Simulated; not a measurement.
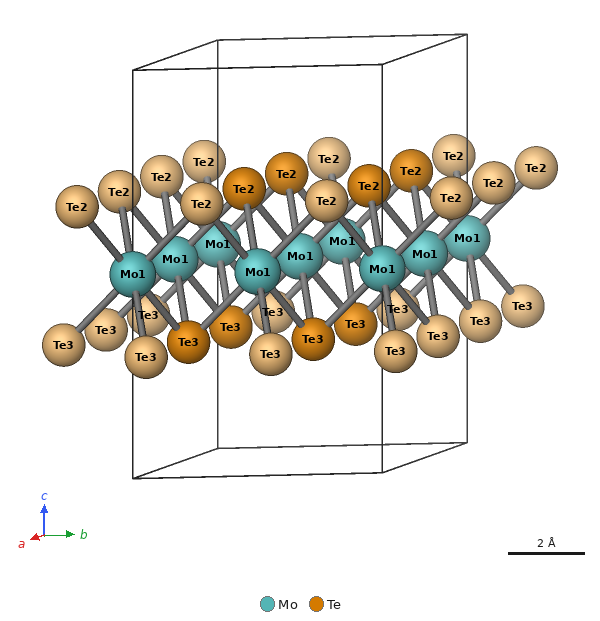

Figure 1. The structure (ball-and-stick view of the 2 × 2 repeat of the cell, with the vacuum cut short, seen slightly off an axis; neighbours outside the cell are drawn fainter; atoms are numbered from 1 in the order of the input). Near neighbours in the crystal (not all of them lie inside the picture): Mo has 6 Te at 2.78 Å; Te has 3 Mo at 2.78 Å.

## Single-point calculation, with input and output: MoTe2

System: MoTe2 (slab, 3 atoms in the cell).
Method: DFT PBE+D3(BJ), scalar-relativistic, plane waves, PAW, PAW set soft_1, no spin polarisation.

Figures and captions count atoms from 1; the log counts them from 0 in places.

## Input file
```yaml
crystal:
  lattice:
    - [3.376, 0.0, 0.0]
    - [-1.688, 2.9237017632, 0.0]
    - [0.0, 0.0, 32.0]
  atoms:
    - { symbol: Mo, position: [0.0, 0.0, 0.5] }
    - { symbol: Te, position: [0.3333333333, 0.6666666667, 0.561734375] }
    - { symbol: Te, position: [0.6666666667, 0.3333333333, 0.438265625] }
  periodic: [true, true, false]
basis:
  ecutwfc: 420
kpoints:
  mp_grid: { grid: [15, 15, 1] }
hamiltonian:
  xc: pbe
  pseudopotentials: { kind: paw, paw: { folder: soft_1 } }
  dispersion: d3bj
scf:
  occupations: { method: gaussian, width: 0.1 }
output:
  forces: true
  stress: true
  eigenvalues: true
  write_density: true
  write_potential: true
  elf: true
  volumetric_format: npy
```

Run as:
```bash
dft run input.yaml --threads 1 --pin off --max-ram 3072MiB --backend cpu --events-out ev --progress --plain --runs-dir out
```

## The program's output
```
Engine: dft, aarch64-unknown-linux-gnu
Pseudopotentials: kind: paw
Pseudopotential: Mo, paw, valence charge 14, recommended cutoff 420 eV (normal), [file]
Pseudopotential: Te, paw, valence charge 16, recommended cutoff 420 eV (normal), [file]
Functional definition: PBE
  parameter kappa = 0.804
  parameter beta = 0.06672455060314922
  exchange = pbe_x(kappa = kappa, mu = beta*pi^2/3)
  correlation = pbe_c(beta = beta)
Crystal: 3 atoms, lattice volume = 315.853 Å³
Basis set: ecut = 420 eV, 6215 PW (Γ), exchange–correlation on 48×48×432 points (8 copies of the dense FFT grid, shifted against one another)
Bands: 28, of which v1, the nominal top of the filled ones, is band 23 counted from 1 (22 counted from 0)
Symmetry: 12 space group operations
Space group: P-3m1 (ITA 164), of the structure as read, at distance tolerance 6.8e-5 Å
k-points: 27 of 225
Non-local potential: Mo, projectors of the file, l = 0: 3, l = 1: 2, l = 2: 2, l = 3: 1
Non-local potential: Te, projectors of the file, l = 0: 2, l = 1: 2, l = 2: 2, l = 3: 1
PAW form: soft (Blöchl's): semilocal exchange-correlation on the pseudo side does not see the compensation charge
PAW one-centre angular grid: Mo, 590 points (default); XC on 64 Gauss nodes
PAW one-centre angular grid: Te, 590 points (default); XC on 64 Gauss nodes
Initial density: superposition of atomic densities (neutral atoms: chi_scale 0, normalization atom)
Initial wavefunctions: pseudopotential atomic-orbital guess
Functional: x = pbe(κ = 0.804, μ = 0.2195149727645171), c = pbe(β = 0.06672455060314922)
SCF iter   1: F=—  HF=-18918.240798 eV  |F-HF|=—  |Δ(HF+E_count)|=         —  Δρ=2.26e-2  dr2=2.31e0  ethr=3.10e-3  ⟨swp⟩=17.0  Hψ=6073  notcnv=0
preconditioner: auto → LDOS  [insulator: Δε(μ)=0.156 eV  Ē_g=7.553 eV  σ=0.100 eV  W_gap=0.59  n_scr=20 (ndim 8)  ℏωp=8.9 eV  f_vac=0.739  D(μ)=0.40/eV (n_scr^D=4)  ε∞_Penn≈2.4  β→1.0]
SCF iter   2: F=—  HF=-18918.788396 eV  |F-HF|=—  |Δ(HF+E_count)|=   5.48e-1  Δρ=3.45e-2  dr2=6.51e0  ethr=3.10e-3  ⟨swp⟩=4.5  Hψ=2145  notcnv=0  defer=17  recentre
SCF iter   3: F=—  HF=-18917.605046 eV  |F-HF|=—  |Δ(HF+E_count)|=    1.18e0  Δρ=5.51e-3  dr2=1.22e-1  ethr=3.10e-3  ⟨swp⟩=4.1  Hψ=2076  notcnv=0  defer=17
SCF iter   4: F=—  HF=-18917.574477 eV  |F-HF|=—  |Δ(HF+E_count)|=   3.06e-2  Δρ=1.02e-3  dr2=1.75e-2  ethr=2.66e-4  ⟨swp⟩=3.4  Hψ=1666  notcnv=0  defer=17
SCF iter   5: F=—  HF=-18917.572387 eV  |F-HF|=—  |Δ(HF+E_count)|=   2.09e-3  Δρ=2.57e-4  dr2=5.01e-4  ethr=3.79e-5  ⟨swp⟩=3.5  Hψ=1351  notcnv=0  defer=17
SCF iter   6: F=—  HF=-18917.572416 eV  |F-HF|=—  |Δ(HF+E_count)|=   2.83e-5  Δρ=8.56e-5  dr2=1.47e-5  ethr=1.09e-6  ⟨swp⟩=3.9  Hψ=1601  notcnv=0  defer=17
SCF iter   7: F=—  HF=-18917.572440 eV  |F-HF|=—  |Δ(HF+E_count)|=   2.47e-5  Δρ=2.21e-5  dr2=1.29e-6  ethr=3.19e-8  ⟨swp⟩=3.2  Hψ=1650  notcnv=0  defer=17
SCF iter   8: F=—  HF=-18917.572441 eV  |F-HF|=—  |Δ(HF+E_count)|=   7.40e-7  Δρ=5.45e-6  dr2=1.15e-7  ethr=2.79e-9  ⟨swp⟩=3.6  Hψ=1822  notcnv=0  defer=17
SCF iter   9: F=-18917.572441 eV  HF=-18917.572441 eV  |F-HF|=8.36e-9  |Δ(HF+E_count)|=   3.74e-8  Δρ=1.96e-6  dr2=2.23e-8  ethr=2.17e-10  ⟨swp⟩=25.7  Hψ=8114  notcnv=0
SCF 1 converged in 9 iterations: F = -18917.572441 eV  dr2 = 2.23e-8
  greatest PAW one-centre occupation: 0.999 electrons in one spin orbital (limit 2), on the Mo atom at site 0 (counted from 0), in its partial waves of l = 0
```

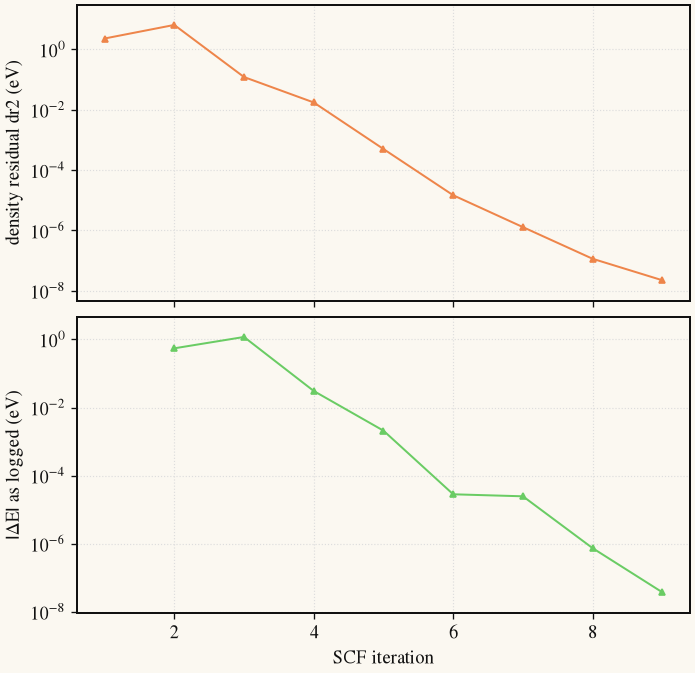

Figure 2. Convergence of the self-consistent field: density residual dr2 and size of the energy change against the SCF iteration. The residual comes down, with one marked jump up, by a factor of about 3, at step 2.

```
WARN: The output density's exchange-correlation potential varies sharply where the density is thin. Do not read a vacuum level from v_tot or v_xc, or from such a field of the output density. On a cell that repeats whose density bears no net charge and no dipole along the vacuum's axis use v_es (v_loc + v_h of the components); under efield.dipole_correction with no amplitude use v_es + v_field, which holds any external_charges[].barrier, or the levels of the report's work_function block, which leave it out; under a non-zero efield.amplitude the vacuum is tilted and has no level; on a cell that repeats and bears such a dipole with no correction it is tilted too, and efield.dipole_correction with no amplitude gives each side of its ramp a level where efield: is served; in a cell that repeats whose density bears a net charge (total_charge, or a fill off its count) it is curved and has none; of a slab under crystal.periodic whose density bears no net charge use v_es, which has a level on each side, short of where the two are joined; of another it falls or rises all the way out and has none; of a slab beside external_charges read slab_vacuum_level instead, which it has where they leave it neutral. The grid or the basis barely resolves most such structure, and the values can differ between equally converged runs; as a rule a tighter scf.convergence.dr2_threshold does not remove it. Where the density itself ripples (under the LDA too) a higher basis.ecutwfc lessens it. The files hold the spikes' plane waves up to the density's cutoff. Files: v_tot_of_output_density and the like, and their columns of v_z.tsv (output.write_potential); v_xc_of_output_density and the like, and their columns of v_comp_z.tsv (output.write_potential_components). Measured: with its Gaussian average of σ = 0.25 Å subtracted twice, the exchange-correlation potential is over 0.1 eV at 2 of the grid points where the equally averaged density (valence and model cores) is under 1e-3 e/Å³, and 0.180 eV at the most among them, at an averaged density of 1.2e-9 e/Å³. The input density's (outcome.potential() and, of a run that writes arrays, v_tot and v_xc) is over 0.1 eV, so measured, at 2 points of its own thin density, 0.110 eV at the most. See output.write_potential in the manual, Limitations
SCF converged after 9 iterations
Free energy (F): -18917.572441 eV
Harris-Foulkes:  -18917.572441 eV  (|F-HF|=8.36e-9)
Internal energy: -18917.569964 eV  (E = F + TS)
E sigma→0 (E₀):  -18917.571203 eV
Entropy (-TS):   -0.002477 eV (-0.826 meV/atom)
Fermi energy:    -4.196153 eV
--- Per-component energies (eV) ---
  E_band       = -1355.806500
  E_kinetic    = 766.589358
  E_local      = -120467.348299  (includes V_loc(G=0)·N_el)
  E_nonlocal   = 281.965406
  E_hartree    = 59719.307779
  E_xc         = -420.647745
  E_vxc        = -422.954102  (∫ρ·V_xc dr)
  E_paw        = -12555.215374  (= ΣΔE_a)
  E_vpaw       = -952.696701  (= ΣTr[D̂ρ^β])
  E_aug_tail   = 0.000223  (compensation charges beyond the density's cutoff)
  E_ewald      = 53759.027722
  E_disp       = -1.249032  (pairwise vdW)
  E_smearing   = -0.002477  (= −TS)
  E_closure    = 0.000000  (closes the sum)
  Σ components = -18917.572441   (vs F -18917.572441, Δ=0.00e0)
--- Forces (eV/Å), atoms counted from 1 ---
  atom   1  Mo    -0.00000000    -0.00000000     0.00000000
  atom   2  Te    -0.00000000    -0.00000000    -0.77990501
  atom   3  Te     0.00000000     0.00000000     0.77990501
  max |Σ_I F_I| component: 3.16e-30 eV/Å
--- 2D stress c σ (N/m, compression-positive) ---
        0.403751       0.000000       0.000000
        0.000000       0.403751       0.000000
        0.000000       0.000000       0.000000
  P = ½ c Tr σ = 0.4038 N/m
--- Band table (eV; the first three rows and the last of 27) ---
  k-point 0: bands = ["-65.3469", "-41.3534", "-41.3534", "-41.3495", "-41.3495", "-41.2720", "-41.2720", "-41.2676", "-41.2676", "-41.2574", "-41.2572", "-39.5206", "-39.3065", "-39.3065", "-17.6461", "-17.0286", "-9.8949", "-7.3607", "-5.9844", "-5.9844", "-5.8457", "-4.5725", "-4.5725", "-1.9758 (-1.9758°)", "-1.9758 (-1.9758°)", "-0.8149 (-0.8158°)", "-0.5342", "-0.2812"]
  k-point 1: bands = ["-65.3462", "-41.3533", "-41.3518", "-41.3499", "-41.3481", "-41.2726", "-41.2724", "-41.2689", "-41.2677", "-41.2567", "-41.2564", "-39.5177", "-39.3147", "-39.3083", "-17.5732", "-16.9727", "-9.8079", "-7.4333", "-6.0031", "-5.9483", "-5.8237", "-4.6792", "-4.6462", "-2.3842", "-1.9968", "-0.7997 (-0.7997°)", "-0.7127", "-0.4278"]
  k-point 2: bands = ["-65.3443", "-41.3530", "-41.3511", "-41.3475", "-41.3440", "-41.2748", "-41.2734", "-41.2718", "-41.2680", "-41.2548", "-41.2541", "-39.5096", "-39.3379", "-39.3133", "-17.3575", "-16.8073", "-9.5542", "-7.6311", "-6.1105", "-5.8744", "-5.8156", "-5.0562", "-4.8002", "-3.1078", "-2.1037", "-1.7068", "-0.6699", "-0.4869"]
  k-point 26: bands = ["-65.3291", "-41.3459", "-41.3313", "-41.3308", "-41.3308", "-41.2908", "-41.2845", "-41.2845", "-41.2754", "-41.2390", "-41.2390", "-39.4466", "-39.4349", "-39.4349", "-14.7087", "-14.7087", "-9.3170", "-9.0480", "-9.0480", "-8.1231", "-7.1497", "-7.1497", "-4.1205", "-4.1205", "-3.1214", "-1.6052", "-1.6052", "0.1576"]
  ° read free of the cell's end (the report's vacuum.weakly_bound_levels)
```

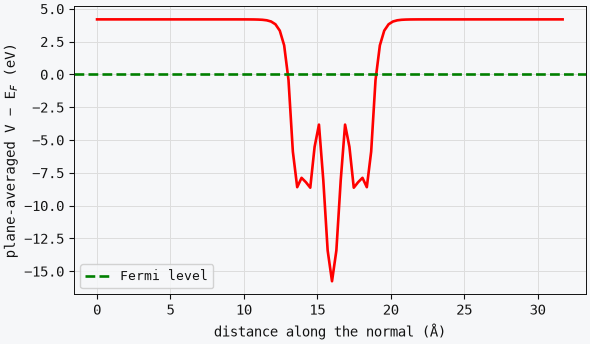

Figure 3. Plane average of the electrostatic potential energy of an electron across the cell, from the Fermi level. The vacuum level lies 4.20 eV above the Fermi level.

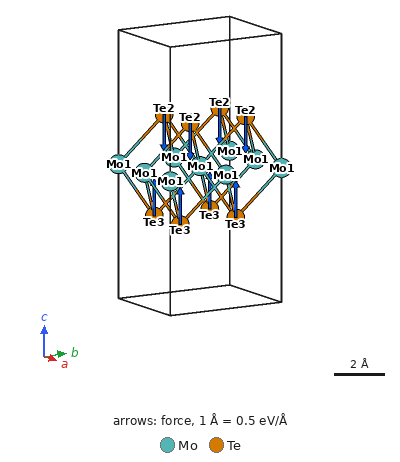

Figure 4. Forces on the atoms as blue arrows (ball-and-stick view of the 2 × 2 repeat of the cell, with the vacuum cut short, seen slightly off an axis; atoms are numbered from 1 in the order of the input). The largest act on Te2, Te3 (0.78 eV/Å). The geometry is not a stationary point of this energy.

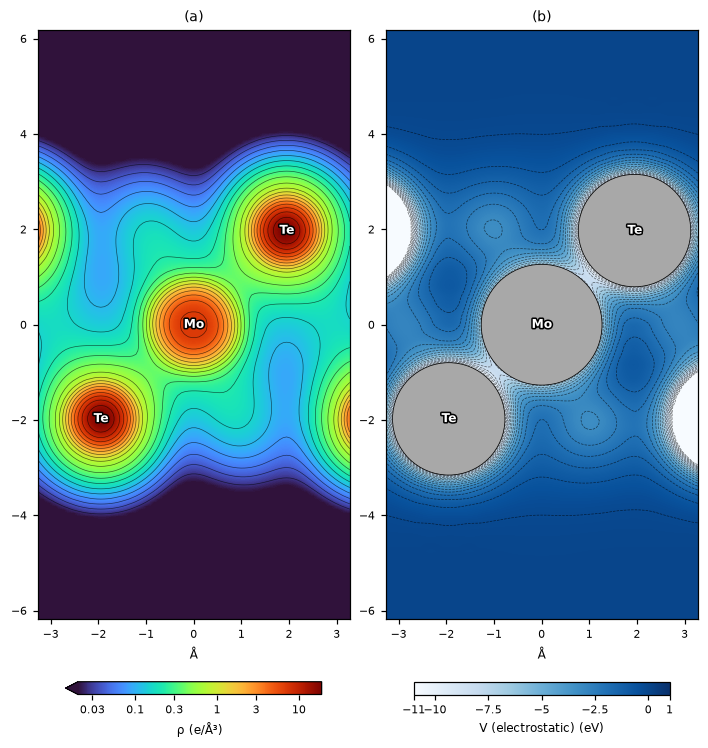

Figure 5. (a) valence pseudo-density; (b) electrostatic potential energy of an electron on the (110) plane of the calculation cell, a cut from vacuum to vacuum. Grey discs, where drawn, cover atomic cores. The section cuts through Mo and Te sites. Te–Mo (2.78 Å): ρ at the midpoint is about 0.39 e/Å³. The density dies away to nearly zero in the vacuum. In a PAW calculation such maps are meaningful between the atoms, not at the nuclei.

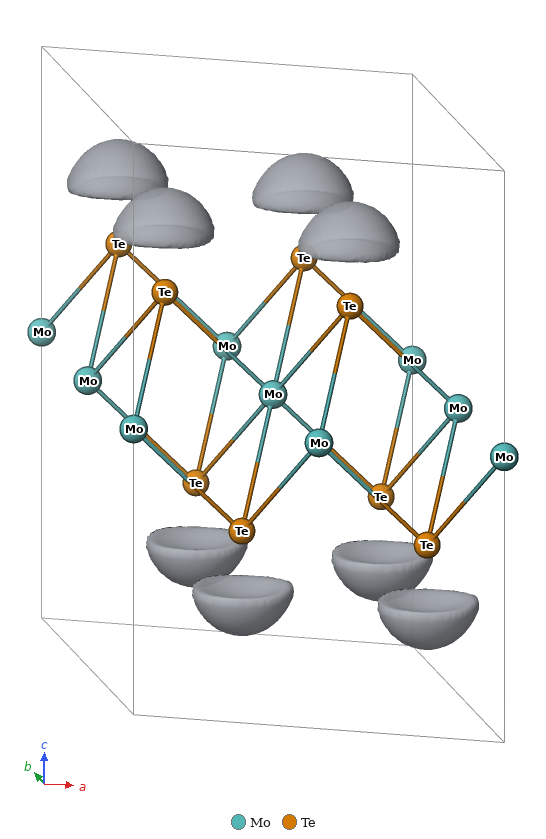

Figure 6. Isosurface of the ELF at 0.75 (grey), seen slightly off an axis. Only the valence region is drawn (cores and ρ < 0.01 e/Å³ removed). Sticks mark near contacts. Counts are for one cell; the picture repeats the cell along the surface. Profiles from the grid: Te–Mo (2.78 Å): the ELF is about 0.50 at the midpoint.

## Summary

| quantity | value |
| --- | --- |
| outcome | converged |
| electrons treated | 46 |
| free energy | −18917.5724 eV |
| work function, top face | 4.20 eV |
| work function, bottom face | 4.20 eV |
| Fermi energy | −4.196 eV |
| gap on the k-point mesh | none (metallic) |
| work function (upper face) | 4.20 eV |
| largest force (length of the vector) | 0.780 eV/Å |
| hardware | 1 thread of Arm Neoverse N1, 24 GiB of memory available, shared host |
| wall time | 42 s |
| peak memory | 0.55 GiB |

## Remarks

Warnings of the run: the exchange-correlation potential is rough where the density is thin.
